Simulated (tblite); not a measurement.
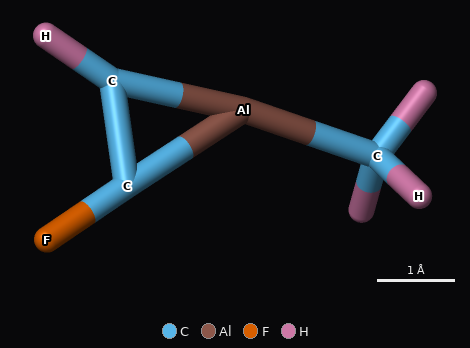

Figure 1. The input geometry (stick view, seen at a tilt). Sticks mark near contacts. Bond lengths as drawn: Al–C 1.91 to 1.99 Å, C–C 1.38 Å, C–F 1.37 Å and C–H 1.09 Å.

## Frequency calculation of C3H4AlF

C3H4AlF, SMILES [CH3][Al]1[CH]=[C]1F, computed with GFN1-xTB, R-SCC (tblite 0.8.0).

The geometry was optimised with GFN1-xTB.

Input file (calc.py):
```python
import json
import numpy as np
from tblite.interface import Calculator
from tblite.interface import symbols_to_numbers
from ase.data import atomic_masses

symbols = list(map(str, np.loadtxt("geom.xyz", skiprows=2, usecols=0, dtype=str, ndmin=1)))
numbers = np.array(symbols_to_numbers(symbols))
positions = np.loadtxt("geom.xyz", skiprows=2, usecols=(1, 2, 3), ndmin=2) / 0.529177210903

xtb = Calculator("GFN1-xTB", numbers, positions, charge=0, uhf=0)
xtb.set("verbosity", 0)
xtb.set("accuracy", 0.01)
sp = xtb.singlepoint()
h = 0.005  # bohr
n = positions.size
H, D = np.zeros((n, n)), np.zeros((n, 3))
for a in range(n):
    g, d = [], []
    for sign in (1, -1):
        x = positions.ravel().copy()
        x[a] += sign * h
        xtb.update(x.reshape(-1, 3))
        y = xtb.singlepoint()
        g.append(y.get('gradient').ravel())
        d.append(y.get('dipole'))
    H[a], D[a] = (g[0] - g[1]) / (2 * h), (d[0] - d[1]) / (2 * h)
mass = np.repeat(atomic_masses[numbers], 3)
H = (H + H.T) / 2 / np.sqrt(np.outer(mass, mass))
# project out translations and rotations
com = positions - atomic_masses[numbers] @ positions / atomic_masses[numbers].sum()
T = [np.tile(v, len(numbers)) for v in np.eye(3)] + [np.cross(com, v).ravel() for v in np.eye(3)]
U, sv, _ = np.linalg.svd((np.array(T) * np.sqrt(mass)).T)
Q = U[:, (sv > 1e-3 * sv.max()).sum():]
w, V = np.linalg.eigh(Q.T @ H @ Q)
freq = np.sign(w) * np.sqrt(np.abs(w)) * 5140.487
inten = (((Q @ V).T / np.sqrt(mass)) @ D) ** 2
inten = inten.sum(axis=1) * 974.88
print(f"E = {sp.get('energy'):.8f} Eh, max gradient {np.abs(sp.get('gradient')).max():.2e} Eh/bohr")
print("mode   frequency/cm^-1   IR/(km/mol)")
for i, (v, s) in enumerate(zip(freq, inten), 1):
    print(f"{i:4d} {v:14.2f} {s:14.3f}")
zpe = freq[freq > 0].sum() / 2 / 219474.63
print(f"imaginary modes: {(freq < -10).sum()}, zero-point energy {zpe:.6f} Eh = {zpe * 27.211386:.4f} eV")
out = {k: np.asarray(sp.get(k)).tolist() for k in ("energy", "gradient", "charges", "dipole", "orbital-energies", "orbital-occupations")}
out.update(symbols=symbols, positions=(positions * 0.529177210903).tolist(), frequencies=freq.tolist(), intensities=inten.tolist(), zpe=zpe)
json.dump(out, open("results.json", "w"))
```

File geom.xyz:
```
9

C     -1.354561    -0.888626    -1.114690
Al     0.050440    -0.419762     0.201306
C      1.394418     0.222424     1.392104
C      0.996819     1.280059     0.598844
F      1.638993     2.466632     0.856984
H     -1.663462    -1.935229    -1.070400
H     -2.228675    -0.256277    -0.931537
H     -0.975889    -0.676283    -2.119152
H      2.141918     0.207062     2.186542
```

Run as:
```bash
python calc.py
```

The program's output:
```
E = -14.78615353 Eh, max gradient 1.98e-05 Eh/bohr
mode   frequency/cm^-1   IR/(km/mol)
   1          64.94         19.204
   2          70.27          0.171
   3          99.93          9.132
   4         249.15         50.474
   5         266.16         36.644
   6         439.78          5.706
   7         529.64         49.209
   8         563.96        109.657
   9         578.18         67.043
  10         700.31        282.121
  11         784.48         54.685
  12         960.83        102.739
  13        1118.24        136.244
  14        1168.55          2.340
  15        1405.79          5.631
  16        1409.37          4.901
  17        1427.17         91.255
  18        2953.14         22.355
  19        2977.00         44.007
  20        2995.30         14.195
  21        3012.37         17.064
imaginary modes: 0, zero-point energy 0.054162 Eh = 1.4738 eV
```

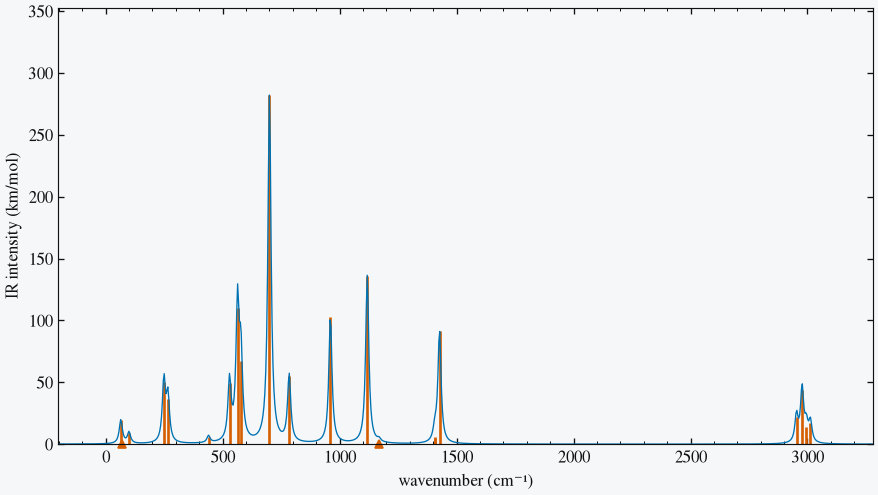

Figure 2. Harmonic infrared spectrum, unscaled: sticks (degenerate modes added up, dark ones marked on the axis) with a Lorentzian envelope of 16 cm⁻¹ full width, scaled to the tallest stick. 21 modes from 65 to 3012 cm⁻¹, none imaginary. The strongest line is at 700 cm⁻¹ (282 km/mol).

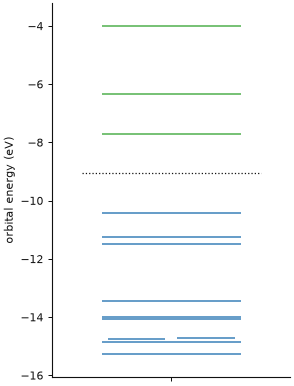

Figure 3. Orbital energies near the frontier; the dotted line parts filled from empty levels, and levels within 0.02 eV of each other stand side by side. Highest filled −10.41 eV, lowest empty −7.71 eV, 2.70 eV apart.

Results in brief:

```json
{"quantity": "outcome", "value": "converged"}
{"quantity": "total energy", "value": "−14.786154 hartree"}
{"quantity": "basis functions", "value": "33"}
{"quantity": "largest force", "value": "0.001 eV/Å"}
{"quantity": "HOMO", "value": "−10.41 eV"}
{"quantity": "LUMO", "value": "−7.71 eV"}
{"quantity": "zero-point energy", "value": "0.054162 hartree"}
{"quantity": "dipole moment", "value": "6.14 D"}
{"quantity": "wavenumbers, lowest and highest", "value": "65 and 3012 cm⁻¹"}
{"quantity": "hardware", "value": "1 thread of Intel Xeon @ 2.50GHz (Skylake/Cascade Lake), 189 GiB of memory available, shared host"}
{"quantity": "wall time", "value": "1.1 s"}
{"quantity": "peak memory", "value": "0.068 GiB"}
```
